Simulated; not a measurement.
W4S9: geometry relaxation (part 1 of 4)

W4S9 (slab, 13 atoms in the cell), computed with DFT PBE+D3(BJ), scalar-relativistic, plane waves, PAW, PAW set soft_1, spin-polarised.

The input holds or restrains some coordinates. Forces given for the steps count only the free coordinates.

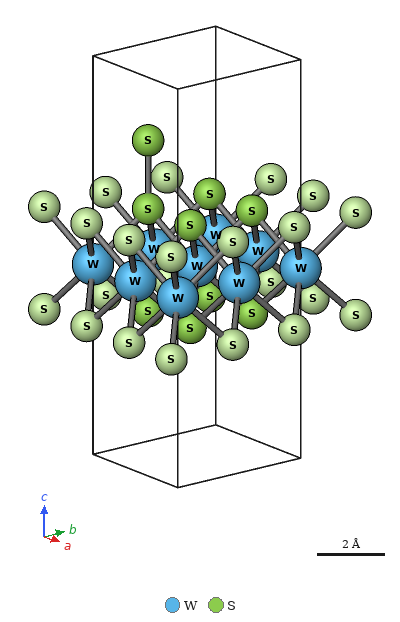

*The input geometry (ball-and-stick view of the cell of the calculation, with the vacuum cut short, seen slightly off an axis; neighbours outside the cell are drawn fainter). An atom can appear more than once, as a periodic image.*

Near neighbours in the periodic cell (some may lie outside the picture): W has 6 S at 2.41 Å; S has 1 S at 2.10 Å and 3 W at 2.41 Å; S has 3 W at 2.41 Å; S has 1 S at 2.10 Å.

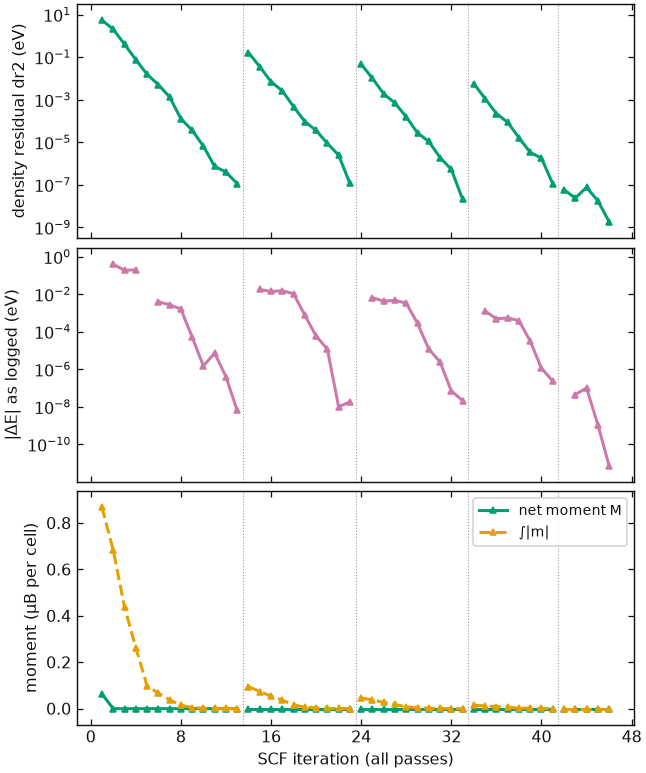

*Convergence of the self-consistent field: density residual dr2, size of the energy change and magnetic moment against the SCF iteration. The dotted lines part the SCF passes of the relaxation: geometry steps, rejected trials and re-solves on a re-selected basis.*

The 5 passes take 5 to 13 iterations each, 46 in all. The net moment stays at 0.0 μB per cell, and ∫|m| falls to zero.

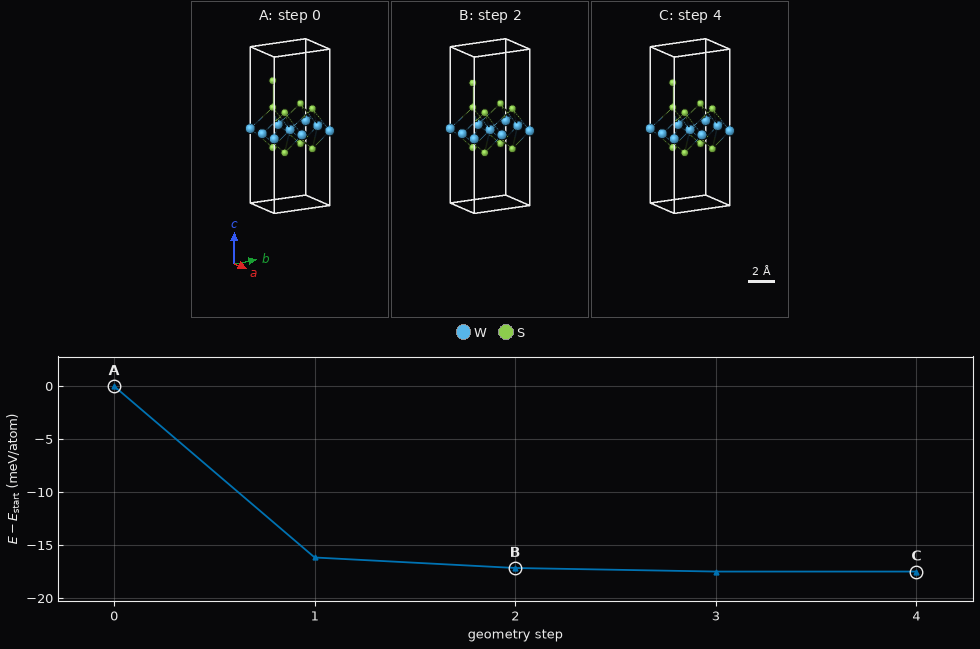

*Frames of the restrained relaxation (ball-and-stick view of the cell of the calculation, with the vacuum cut short, seen slightly off an axis) above the curves, on which the letters mark them (the first geometry is step 0 here and step 1 in the log).*

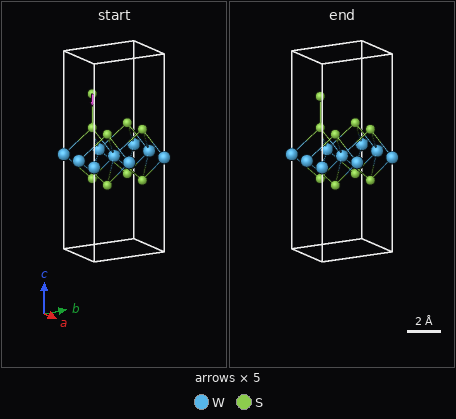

*Before (left) and after (right) the restrained relaxation, at one scale (ball-and-stick view of the cell of the calculation, with the vacuum cut short, seen slightly off an axis). The pink arrows give the displacements, magnified 5 times.*

The largest move is that of S13, 0.16 Å. W stays in place. The lattice vectors keep their values. Distances before and after: S5–S13 2.100 → 1.938 Å. The energy falls by 17.5 meV per atom in 4 geometry steps. Largest force component: 2.4 eV/Å at the start, 0.0038 eV/Å at the end. (Atoms are counted from 1 in the order of the input.)

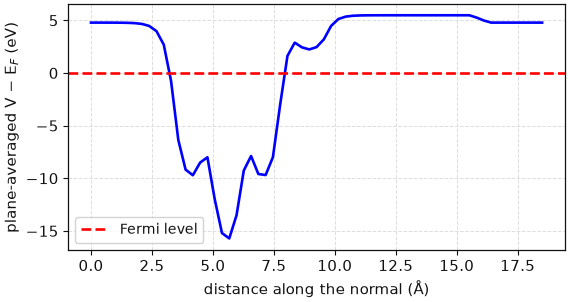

*Plane average of the electrostatic potential energy of an electron across the cell, from the Fermi level.*

The vacuum level lies 5.48 eV above the Fermi level on the upper side and 4.78 eV on the lower.

These pictures come from the run below.

### Input file
```yaml
crystal:
  lattice:
    - [6.3191972961, 0.0, 0.0]
    - [-3.159598648, 5.4725853899, 0.0]
    - [0.0, 0.0, 18.6518826273]
  atoms:
    - { symbol: W, position: [0.0, 0.0, 0.2989479092] }
    - { symbol: W, position: [0.0, 0.5, 0.2989479092] }
    - { symbol: W, position: [0.5, 0.0, 0.2989479092] }
    - { symbol: W, position: [0.5, 0.5, 0.2989479092] }
    - { symbol: S, position: [0.1666666667, 0.3333333333, 0.3834402548] }
    - { symbol: S, position: [0.1666666667, 0.8333333333, 0.3834402548] }
    - { symbol: S, position: [0.6666666667, 0.3333333333, 0.3834402548] }
    - { symbol: S, position: [0.6666666667, 0.8333333333, 0.3834402548] }
    - { symbol: S, position: [0.1666666667, 0.3333333333, 0.2144555635] }
    - { symbol: S, position: [0.1666666667, 0.8333333333, 0.2144555635] }
    - { symbol: S, position: [0.6666666667, 0.3333333333, 0.2144555635] }
    - { symbol: S, position: [0.6666666667, 0.8333333333, 0.2144555635] }
    - { symbol: S, position: [0.1666666667, 0.3333333333, 0.4960294257], spin: 2.0 }
basis:
  ecutwfc: 420
kpoints:
  mp_grid: { grid: [6, 6, 1] }
hamiltonian:
  xc: pbe
  pseudopotentials: { kind: paw, paw: { folder: soft_1 } }
  dispersion: d3bj
scf:
  occupations: { method: gaussian, width: 0.05 }
output:
  forces: true
  eigenvalues: true
  populations: true
magnetization:
  spin_polarized: true
relax:
  adjacent_minimum: "off"
  f_tol: 0.025
  max_steps: 16
  constraints:
    - { sites: [0, 1, 2, 3, 4, 5, 6, 7, 8, 9, 10, 11] }
    - { sites: [12], fix: xy }
efield:
  axis: 3
  dipole_correction: true
  ramp_width: 0.04
```

Launched with:
```bash
dft run input.yaml --threads 4 --pin off --max-ram 12288MiB --backend cpu --events-out ev --progress --plain --runs-dir out
```

### What the program printed
```
Engine: dft, aarch64-unknown-linux-gnu
Pseudopotentials: kind: paw
Pseudopotential: W, paw, valence charge 14, recommended cutoff 420 eV (normal), [file]
Pseudopotential: S, paw, valence charge 6, recommended cutoff 420 eV (normal), [file]
Functional definition: PBE
  parameter kappa = 0.804
  parameter beta = 0.06672455060314922
  exchange = pbe_x(kappa = kappa, mu = beta*pi^2/3)
  correlation = pbe_c(beta = beta)
Crystal: 13 atoms, lattice volume = 645.026 Å³
Basis set: ecut = 420 eV, 12639 PW (Γ), exchange–correlation on 90×90×250 points (8 copies of the dense FFT grid, shifted against one another)
Bands: 69, of which v1, the nominal top of the filled ones, is band 55 counted from 1 (54 counted from 0)
Symmetry: 6 space group operations
k-points: 7 of 36 (time reversal used)
Non-local potential: W, projectors of the file, l = 0: 3, l = 1: 2, l = 2: 2, l = 3: 1
Non-local potential: S, projectors of the file, l = 0: 2, l = 1: 2, l = 2: 1
PAW form: soft (Blöchl's): semilocal exchange-correlation on the pseudo side does not see the compensation charge
PAW one-centre angular grid: W, 590 points (default); XC on 64 Gauss nodes
PAW one-centre angular grid: S, 110 points (default); XC on 64 Gauss nodes
Initial density: superposition of atomic densities (neutral atoms: chi_scale 0, normalization atom)
Starting moments: Σ|m| = 2 μB on 1 of 13 sites
Initial wavefunctions: pseudopotential atomic-orbital guess
Functional: x = pbe(κ = 0.804, μ = 0.2195149727645171), c = pbe(β = 0.06672455060314922)
```

Timing: a run of the PBE+D3(BJ) relaxation behind this (13 atoms in its input) needed 83 s of wall time on 4 threads of Arm Neoverse V2, with a peak memory of 1.5 GiB. The host was shared, so the time is rough. The program was a development build.
